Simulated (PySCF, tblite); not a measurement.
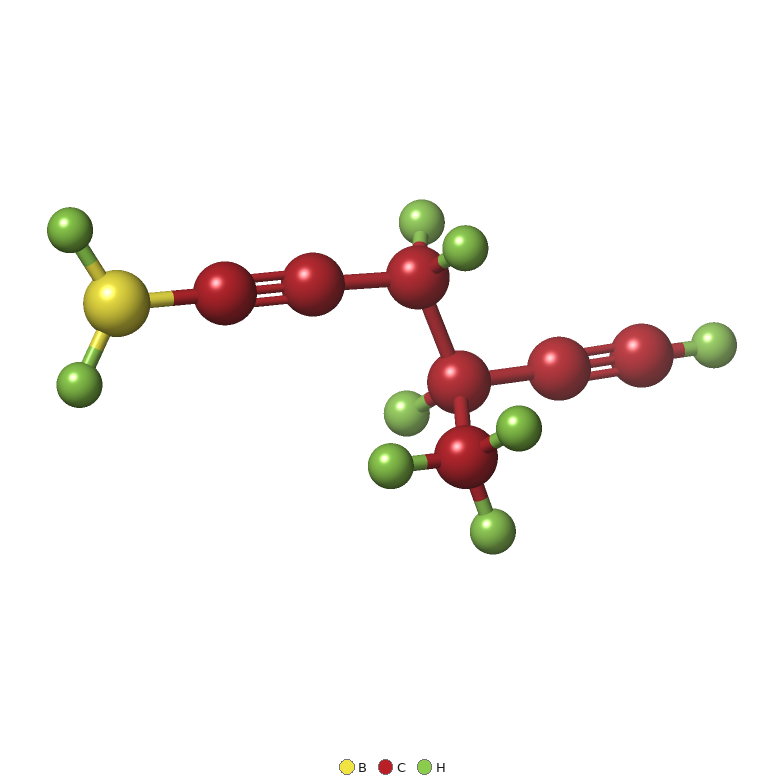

Ball-and-stick drawing of a structure. Double and triple bonds are drawn as two and three sticks.

Computed geometry: GFN2-xTB optimisation. A GFN2-xTB frequency run at this geometry shows a minimum.

Description:

Formula C7H9B. SMILES: `BC#CC[C@H](C)C#C`. It has no ring. Among its groups: alkyne, B–H bond. This geometry has C1 symmetry. Coordination: 1 B trigonal planar; 4 C linear; 3 C tetrahedral.

The parts below concern this one geometry. Atoms keep their numbers from picture to picture.

## Shape

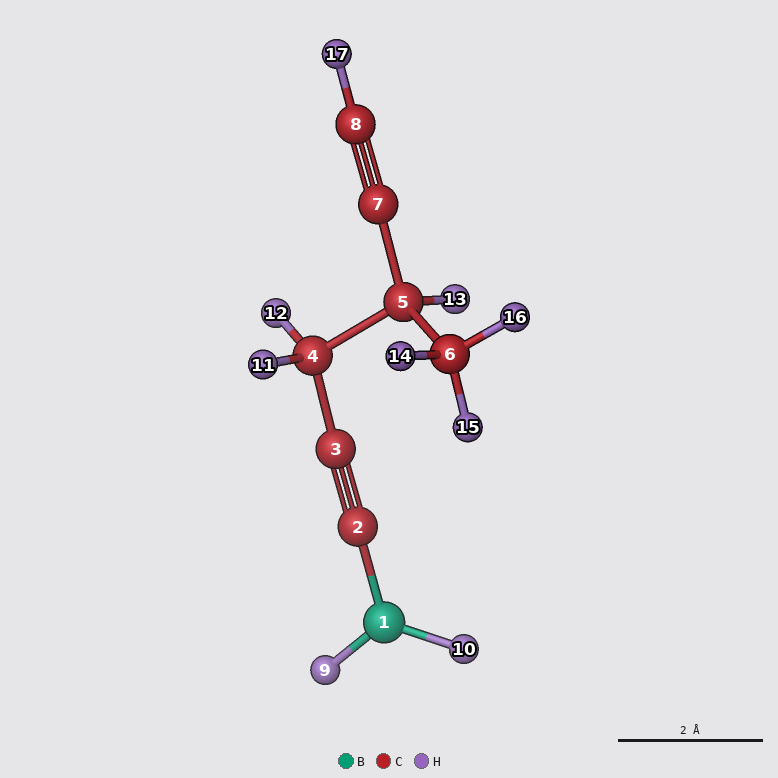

The atoms are numbered. A GFN2-xTB frequency run at this geometry shows a minimum.

Which atoms are bonded, and how long are the bonds?

```csv
bond,length (Å),order
B1–C2,1.491,single
B1–H9,1.171,single
B1–H10,1.171,single
C2–C3,1.211,triple
C3–C4,1.444,single
C4–C5,1.544,single
C4–H11,1.095,single
C4–H12,1.095,single
C5–C6,1.530,single
C5–C7,1.452,single
C5–H13,1.098,single
C6–H14,1.089,single
C6–H15,1.088,single
C6–H16,1.088,single
C7–C8,1.197,triple
C8–H17,1.049,single
```

## Electronic properties

A GFN2-xTB frequency run at this geometry shows a minimum. Method: PBE0/pcSseg-1, gas phase (PySCF 2.14.0).

What is the LUMO energy (Kohn–Sham orbital)?

−2.10 eV.

Estimate the dipole moment.

1.40 D.

Give the HOMO energy (Kohn–Sham orbital) at this level.

−7.55 eV.

## NMR shielding

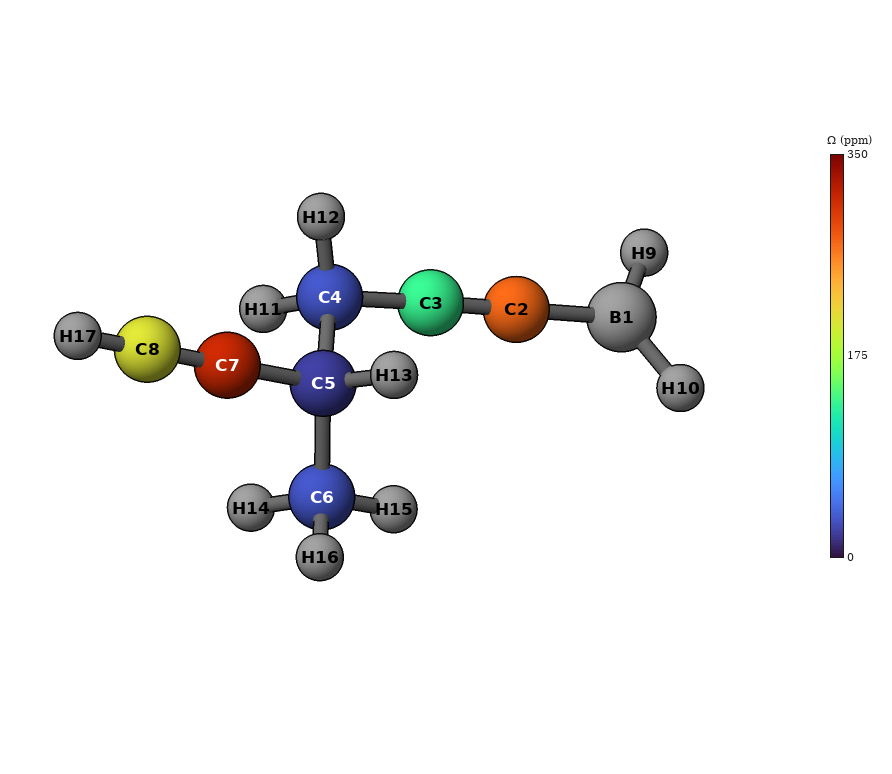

The C atoms are coloured by the span of their shielding tensor. A GFN2-xTB frequency run at this geometry shows a minimum. Level of theory: GIAO PBE0/pcSseg-1 NMR shielding, non-relativistic, gas phase (PySCF 2.14.0). Principal shieldings σ11 ≤ σ22 ≤ σ33, span Ω = σ33 − σ11, skew κ = 3(σiso − σ22)/Ω.

Which C atom has the most anisotropic shielding?

C7, with a span of 311 ppm.

Give the shielding tensors of the C atoms.

| atom | σ11 | σ22 | σ33 | σiso | Ω | κ |
| --- | --- | --- | --- | --- | --- | --- |
| C2 | −11.8 | −5.2 | 261.4 | 81.5 | 273.2 | 0.95 |
| C3 | −29.7 | −1.0 | 105.2 | 24.8 | 134.9 | 0.57 |
| C4 | 138.8 | 149.0 | 172.8 | 153.5 | 34.0 | 0.40 |
| C5 | 148.0 | 155.8 | 170.5 | 158.1 | 22.5 | 0.31 |
| C6 | 152.2 | 156.3 | 185.3 | 164.6 | 33.1 | 0.75 |
| C7 | −11.9 | −2.4 | 298.7 | 94.8 | 310.7 | 0.94 |
| C8 | 40.2 | 43.3 | 246.3 | 109.9 | 206.1 | 0.97 |

Shieldings and span in ppm.

## Charges

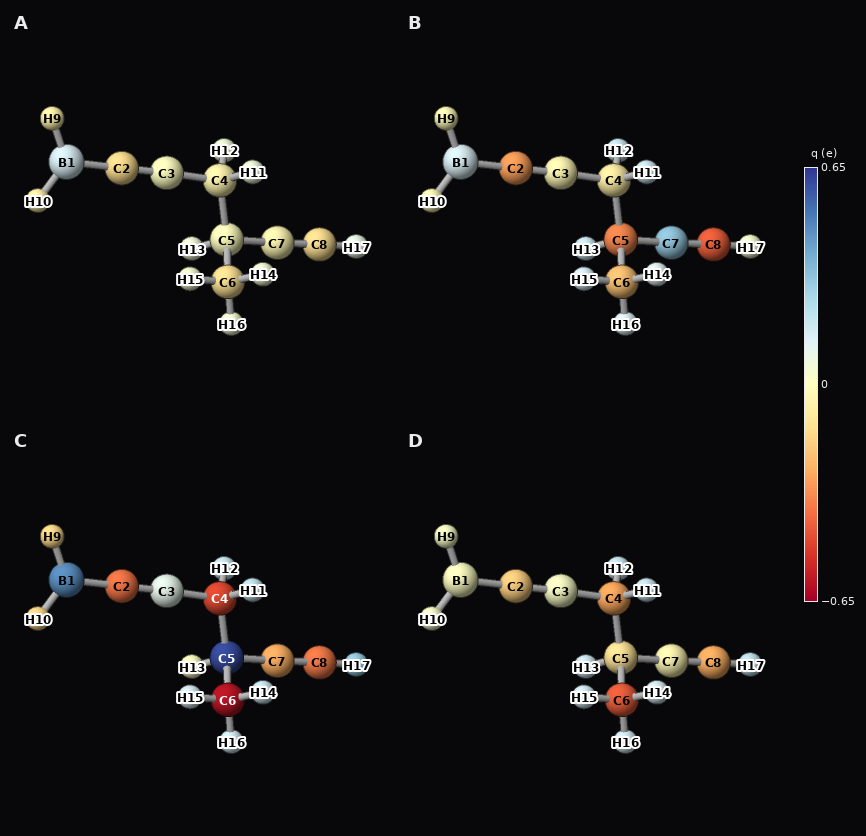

Atomic charges of one calculation by 4 schemes, on one colour scale. A GFN2-xTB frequency run at this geometry shows a minimum. Method: PBE0/pcSseg-1 (PySCF 2.14.0).

The schemes are ESP-fitted, Hirshfeld, IAO, Mulliken. Which panel shows which?

A Hirshfeld, B Mulliken, C ESP-fitted, D IAO.

List the charges (e), one line for each set of equivalent atoms.

| atom | Hirshfeld | Mulliken | ESP-fitted | IAO |
| --- | --- | --- | --- | --- |
| B1 | 0.14 | 0.13 | 0.45 | 0.01 |
| C2 | −0.13 | −0.29 | −0.37 | −0.17 |
| C3 | 0.00 | −0.03 | 0.10 | 0.02 |
| C4 | −0.04 | −0.07 | −0.46 | −0.27 |
| C5 | 0.00 | −0.33 | 0.60 | −0.11 |
| C6 | −0.11 | −0.20 | −0.59 | −0.41 |
| C7 | −0.04 | 0.31 | −0.25 | −0.03 |
| C8 | −0.12 | −0.41 | −0.36 | −0.25 |
| H9 | −0.05 | −0.02 | −0.14 | 0.02 |
| H10 | −0.05 | −0.02 | −0.14 | 0.02 |
| H11 | 0.06 | 0.17 | 0.19 | 0.18 |
| H12 | 0.06 | 0.17 | 0.18 | 0.18 |
| H13 | 0.05 | 0.16 | 0.00 | 0.17 |
| H14 | 0.04 | 0.12 | 0.17 | 0.14 |
| H15 | 0.04 | 0.14 | 0.14 | 0.15 |
| H16 | 0.05 | 0.13 | 0.15 | 0.15 |
| H17 | 0.09 | 0.04 | 0.29 | 0.20 |

Mulliken values depend strongly on the basis set and can even reverse the polarity of a bond. The geometry is semi-empirical. Around B such bond lengths and angles can be off by a tenth of an ångström or more and by several degrees, and values that hang on the shape move with them.

Wall times with 17 atoms in the input: PBE0/pcSseg-1 NMR shielding in PySCF, 74 s, on one thread of Intel Xeon at 2.5 GHz. Time covers all that its run computed. The hosts were shared with other jobs, which can slow a run.
